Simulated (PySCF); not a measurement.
## Atomic calculation, with input and output: N

N, configuration 1s2 2s1 2p4, multiplicity 2. Computed at this level: unrestricted TPSSh, dyall-av3z, spin-free X2C-1e, Gaussian nucleus (PySCF).

## Input
```python
from pyscf import gto, scf, dft, mp, cc
import basis_set_exchange as bse
mol = gto.M(atom="N 0 0 0", charge=0, spin=1, symmetry="D2h",
            basis=gto.basis.parse(bse.get_basis("dyall-av3z", elements=["N"], fmt="nwchem")),
            nucmod="G")
mf = dft.UKS(mol, xc="TPSSH").sfx2c1e()
mf.irrep_nelec = {'Ag': (1, 2), 'B1u': (1, 0), 'B2u': (1, 1), 'B3u': (1, 0)}
mf.kernel()
```

The script is an equivalent of what the driver set up; the driver started from orbitals of its own, so the log can be shorter than this script's would be, and it computed the properties (radii, ⟨L²⟩, response) afterwards. It held the occupations shell by shell, which the script's counts by irreducible representation don't always enforce.

## Log (extracts)
```
damping factor = 0
level_shift factor = 0
DIIS = <class 'pyscf.scf.diis.CDIIS'>
diis_start_cycle = 1
diis_space = 10
diis_damp = 0
SCF conv_tol = 1e-09
SCF conv_tol_grad = None
number electrons alpha = 4  beta = 3
XC functionals = TPSSH
    V. N. Staroverov, G. E. Scuseria, J. Tao, and J. P. Perdew.,  J. Chem. Phys. 119, 12129 (2003)
cycle= 1 E= -54.0944250604157  delta_E= -0.00341  |g|= 0.0362  |ddm|= 0.0466
cycle= 2 E= -54.094548466552  delta_E= -0.000123  |g|= 0.0302  |ddm|= 0.0311
cycle= 3 E= -54.0949630676007  delta_E= -0.000415  |g|= 0.00208  |ddm|= 0.0151
cycle= 4 E= -54.0949655221749  delta_E= -2.45e-06  |g|= 0.000193  |ddm|= 0.00155
cycle= 5 E= -54.0949655573777  delta_E= -3.52e-08  |g|= 3.47e-05  |ddm|= 0.000191
cycle= 6 E= -54.0949655581316  delta_E= -7.54e-10  |g|= 1.54e-06  |ddm|= 2.69e-05
converged SCF energy = -54.0949655581316  <S^2> = 1.7508903  2S+1 = 2.8290566
```

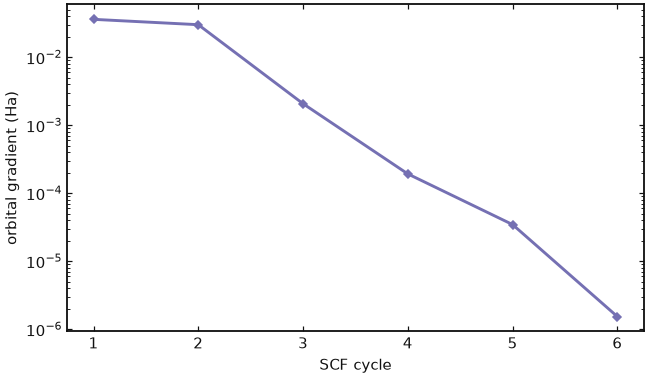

Fig. 1: Convergence: orbital gradient against the SCF cycle. The residual falls at every step. It goes from 0.036 to 1.5×10⁻⁶ in 6 steps.

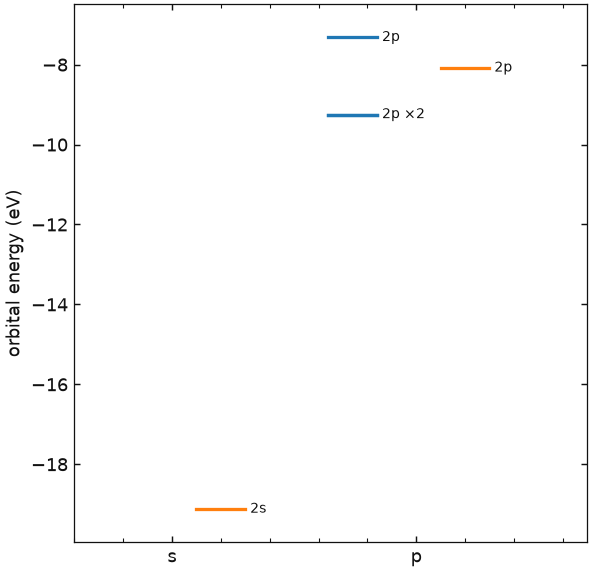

Fig. 2: Orbital energies of the mean field, from the top down to −19.1 eV, by angular momentum, α spin at the left of each column and β at the right; ×n counts the orbitals under one label. Empty levels that the record names by l alone aren't drawn. The highest filled orbital is 2p α at −7.32 eV, the lowest empty one s α at −19.4 eV.

## Results in brief

- outcome: converged
- total energy: −54.094966 hartree
- ⟨S²⟩: 1.751
- ⟨L²⟩: 2.02
- SCF iterations: 6
- hardware: 1 CPU thread, shared host
- CPU time: 1.9 s (integrals apart)

## Remarks

The driver held the occupations shell by shell, and empty s levels lie below the filled 2p. This is not the ground configuration of the species. ⟨S²⟩ is 1.75 where a pure state of this multiplicity has 0.75, so the determinant is spin-contaminated.
